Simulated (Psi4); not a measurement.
**Single-point calculation of TiHOF₃**

The run: single-point calculation of TiHOF₃, SMILES [OH][Ti]([F])([F])[F]. Method and program: r2SCAN/def2-SVP, RKS (Psi4 1.11).

The geometry comes from this level: PBE0-D4/def2-TZVP.

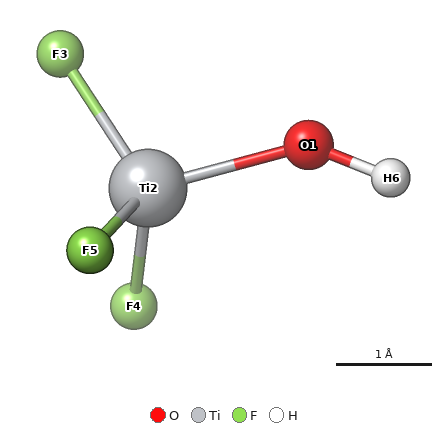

**Figure 1.** The structure (ball-and-stick view, seen at a tilt; atoms are numbered from 1 in the order of the input). Sticks mark near contacts.

**The input (run.py)**
```python
import psi4

psi4.set_memory('1600 MB')
psi4.set_num_threads(1)
psi4.core.set_output_file('run.log', False)

mol = psi4.geometry("""
0 1
O     -0.850000     0.554100     0.860000
Ti     0.347100    -0.222700    -0.172700
F      1.621000    -0.884700     0.826900
F     -0.409700    -1.495500    -1.105300
F      1.008200     0.944500    -1.296700
H     -1.674500     1.040400     0.841700
symmetry c1
""")

psi4.set_options({
    'basis': 'def2-SVP',
    'scf_type': 'df',
    'guess': 'core',
})

e_tot, wfn = psi4.energy("r2scan", return_wfn=True)
print('E =', round(e_tot, 9))
```

Launch command:
```bash
python run.py
```

**What the program printed**
```
=> Loading Basis Set <=

    Name: DEF2-SVP
    Role: ORBITAL
    Keyword: BASIS

         ---------------------------------------------------------
                                   SCF
                              RKS Reference
                        1 Threads,   1525 MiB Core
         ---------------------------------------------------------

  ==> Geometry <==

    Molecular point group: c1
    Full point group: C1

    Geometry (in Angstrom), charge = 0, multiplicity = 1:

       Center              X                  Y                   Z               Mass
    ------------   -----------------  -----------------  -----------------  -----------------
         O           -1.206932124880     0.784060111717     1.053537324483    15.994914619570
         TI          -0.009832124880     0.007260111717     0.020837324483    47.947941980000
         F            1.264067875120    -0.654739888283     1.020437324483    18.998403162730
         F           -0.766632124880    -1.265539888283    -0.911762675517    18.998403162730
         F            0.651267875120     1.174460111717    -1.103162675517    18.998403162730
         H           -2.031432124880     1.270360111717     1.035237324483     1.007825032230

  Running in c1 symmetry.

  Rotational constants: A =      0.11124  B =      0.10888  C =      0.10855 [cm^-1]
  Rotational constants: A =   3334.86563  B =   3264.01139  C =   3254.38211 [MHz]
  Nuclear repulsion =  330.323335047761248

  Charge       = 0
  Multiplicity = 1
  Electrons    = 58
  Nalpha       = 29
  Nbeta        = 29

  ==> Algorithm <==

  SCF Algorithm Type is DF.
  DIIS enabled.
  MOM disabled.
  Fractional occupation disabled.
  Guess Type is CORE.
  Energy threshold   = 1.00e-06
  Density threshold  = 1.00e-06
  Integral threshold = 1.00e-12

  ==> Primary Basis <==

  Basis Set: DEF2-SVP
    Blend: DEF2-SVP
    Number of shells: 38
    Number of basis functions: 92
    Number of Cartesian functions: 101
    Spherical Harmonics?: true
    Max angular momentum: 3

  ==> DFT Potential <==

   => LibXC <=

    Version 7.1.2

   => Composite Functional: R2SCAN <=

    r2SCAN Meta-GGA XC Functional  (0.1021/acs.jpclett.0c02405)

    Deriv               =              1
    GGA                 =           TRUE
    Meta                =           TRUE

    Exchange Hybrid     =          FALSE
    MP2 Hybrid          =          FALSE

   => Exchange Functionals <=

    1.0000   XC_MGGA_X_R2SCAN

   => Correlation Functionals <=

    1.0000   XC_MGGA_C_R2SCAN

   => LibXC Density Thresholds  <==

    XC_MGGA_C_R2SCAN:  1.00E-15
    XC_MGGA_X_R2SCAN:  1.00E-11

   => Molecular Quadrature <=

    Radial Scheme          =       TREUTLER
    Pruning Scheme         =           NONE
    Nuclear Scheme         =       TREUTLER

    Blocking Scheme        =         OCTREE
    BS radius alpha        =              1
    Pruning alpha          =              1
    Radial Points          =             75
    Spherical Points       =            302
    Total Points           =         131621
    Total Blocks           =           1027
    Max Points             =            256
    Max Functions          =             89
    Weights Tolerance      =       1.00E-15

   => Loading Basis Set <=

    Name: (DEF2-SVP AUX)
    Role: JKFIT
    Keyword: DF_BASIS_SCF

  ==> Integral Setup <==

  DFHelper Memory: AOs need 0.041 GiB; user supplied 0.525 GiB.
  SCF_SUBTYPE=INCORE selected. In-core MEM_DF algorithm will be used.
  Using in-core AOs.

  ==> MemDFJK: Density-Fitted J/K Matrices <==

    J tasked:                   Yes
    K tasked:                    No
    wK tasked:                   No
    Memory [MiB]:               538
    Algorithm:                 Core
    Schwarz Cutoff:           1E-12
    Mask sparsity (%):       2.7174
    Fitting Condition:        1E-10

   => Auxiliary Basis Set <=

  Basis Set: (DEF2-SVP AUX)
    Blend: DEF2-UNIVERSAL-JKFIT
    Number of shells: 164
    Number of basis functions: 590
    Number of Cartesian functions: 769
    Spherical Harmonics?: true
    Max angular momentum: 6

  Cached 100.0% of DFT collocation blocks in 0.592 [GiB].

  Minimum eigenvalue in the overlap matrix is 2.5139505660E-02.
  Reciprocal condition number of the overlap matrix is 6.7033325149E-03.
    Using symmetric orthogonalization.

  ==> Pre-Iterations <==

  SCF Guess: Core (One-Electron) Hamiltonian.

   -------------------------------------------------------
    Irrep   Nso     Nmo     Nalpha   Nbeta   Ndocc  Nsocc
   -------------------------------------------------------
     A         92      92      29      29      29       0
   -------------------------------------------------------
    Total      92      92      29      29      29       0
   -------------------------------------------------------

  ==> Iterations <==

                           Total Energy        Delta E     RMS |[F,P]|

   @DF-RKS iter   1: -1169.30610677978780   -1.16931e+03   6.84024e-02 ADIIS/DIIS
   @DF-RKS iter   2: -1110.37844003245868    5.89277e+01   1.00488e-01 ADIIS
   @DF-RKS iter   3: -1207.09038772118470   -9.67119e+01   5.20310e-02 ADIIS/DIIS
   @DF-RKS iter   4: -1176.23035263413703    3.08600e+01   9.49035e-02 ADIIS/DIIS
   @DF-RKS iter   5: -1222.22522362082600   -4.59949e+01   2.59003e-02 ADIIS/DIIS
   @DF-RKS iter   6: -1208.68414376042256    1.35411e+01   5.79499e-02 ADIIS/DIIS
   @DF-RKS iter   7: -1223.44861358758817   -1.47645e+01   1.97667e-02 ADIIS/DIIS
   @DF-RKS iter   8: -1224.45008451055560   -1.00147e+00   4.52908e-03 ADIIS/DIIS
   @DF-RKS iter   9: -1224.46468338978434   -1.45989e-02   4.41448e-03 ADIIS/DIIS
   @DF-RKS iter  10: -1224.52247601307090   -5.77926e-02   1.04618e-03 ADIIS/DIIS
   @DF-RKS iter  11: -1224.52540368350583   -2.92767e-03   5.24794e-04 ADIIS/DIIS
   @DF-RKS iter  12: -1224.52628984806302   -8.86165e-04   2.04171e-04 ADIIS/DIIS
   @DF-RKS iter  13: -1224.52634942188706   -5.95738e-05   1.56178e-04 ADIIS/DIIS
   @DF-RKS iter  14: -1224.52641599992921   -6.65780e-05   5.87318e-05 DIIS
   @DF-RKS iter  15: -1224.52642914347120   -1.31435e-05   5.43092e-06 DIIS
   @DF-RKS iter  16: -1224.52642924072165   -9.72504e-08   7.96543e-07 DIIS
  Energy and wave function converged.

  ==> Post-Iterations <==

   Electrons on quadrature grid:
      Ntotal   =   58.0000609208 ; deviation = 6.092e-05

    Orbital Energies [Eh]
    ---------------------

    Doubly Occupied:

       1A   -178.546585     2A    -24.494162     3A    -24.494076
       4A    -24.492012     5A    -19.869698     6A    -18.998508
       7A    -16.571599     8A    -16.571364     9A    -16.570734
      10A     -2.405607    11A     -1.532986    12A     -1.531790
      13A     -1.527815    14A     -1.093327    15A     -1.083121
      16A     -1.081083    17A     -0.951462    18A     -0.500131
      19A     -0.427880    20A     -0.426329    21A     -0.414958
      22A     -0.409504    23A     -0.408761    24A     -0.391795
      25A     -0.380646    26A     -0.380520    27A     -0.371101
      28A     -0.335145    29A     -0.329450

    Virtual:

      30A     -0.123572    31A     -0.117803    32A     -0.079509
      33A     -0.069934    34A     -0.069615    35A      0.005147
      36A      0.089649    37A      0.154467    38A      0.192547
      39A      0.192837    40A      0.226145    41A      0.543371
      42A      0.612434    43A      0.613342    44A      0.618963
      45A      0.634718    46A      0.705274    47A      0.943147
      48A      0.958741    49A      1.054976    50A      1.096332
      51A      1.133400    52A      1.136407    53A      1.140223
      54A      1.148756    55A      1.184827    56A      1.254603
      57A      1.308165    58A      1.341248    59A      1.397443
      60A      1.423041    61A      1.448909    62A      1.531096
      63A      1.584683    64A      1.593933    65A      1.606365
      66A      1.617502    67A      1.627059    68A      1.693321
      69A      1.725173    70A      1.732197    71A      1.811016
      72A      2.283059    73A      2.690874    74A      2.691605
      75A      2.964350    76A      2.984855    77A      3.046560
      78A      3.046895    79A      3.047703    80A      3.078720
      81A      3.082728    82A      3.095449    83A      3.101197
      84A      3.129950    85A      3.218079    86A      3.286018
      87A      3.287398    88A      3.306595    89A      3.309722
      90A      3.314214    91A      3.318901    92A      3.800699

    Final Occupation by Irrep:
              A
    DOCC [    29 ]
    NA   [    29 ]
    NB   [    29 ]

  @DF-RKS Final Energy: -1224.52642924072165

   => Energetics <=

    Nuclear Repulsion Energy =            330.3233350477612476
    One-Electron Energy =               -2344.1669562084043719
    Two-Electron Energy =                 871.6058148469364824
    DFT Exchange-Correlation Energy =     -82.2886229270149840
    Empirical Dispersion Energy =           0.0000000000000000
    VV10 Nonlocal Energy =                  0.0000000000000000
    Total Energy =                      -1224.5264292407216544

Computation Completed

Properties will be evaluated at   0.000000,   0.000000,   0.000000 [a0]

Properties computed using the SCF density matrix

 Multipole Moments:

 ------------------------------------------------------------------------------------
     Multipole            Electronic (a.u.)      Nuclear  (a.u.)        Total (a.u.)
 ------------------------------------------------------------------------------------

 L = 1.  Multiply by 2.5417464519 to convert [e a0] to [Debye]
 Dipole X            :          2.1222665           -2.9571630           -0.8348964
 Dipole Y            :         -1.3630540            1.8711813            0.5081273
 Dipole Z            :         -1.6258793            1.8359914            0.2101121
 Magnitude           :                                                    0.9996962

 ------------------------------------------------------------------------------------

	total time  =          8 seconds =       0.13 minutes
```

**Standard output**
```
E = -1224.526429241
```

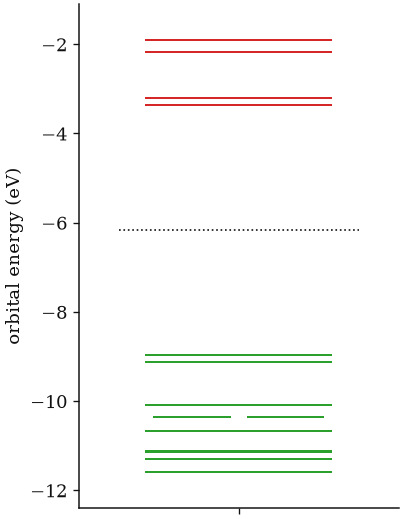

**Figure 2.** Orbital energies near the frontier; the dotted line parts filled from empty levels, and levels within 0.02 eV of each other stand side by side. Highest filled −8.96 eV, lowest empty −3.36 eV, 5.60 eV apart.

**Key numbers**

```json
{"quantity": "outcome", "value": "converged"}
{"quantity": "total energy", "value": "−1224.526429 hartree"}
{"quantity": "basis functions", "value": "92"}
{"quantity": "HOMO", "value": "−8.96 eV"}
{"quantity": "LUMO", "value": "−3.36 eV"}
{"quantity": "dipole moment", "value": "2.54 D"}
{"quantity": "hardware", "value": "1 thread of Intel Xeon (Sapphire Rapids), 16 GiB of memory available, shared host"}
{"quantity": "wall time", "value": "10 s"}
{"quantity": "peak memory", "value": "0.86 GiB"}
```
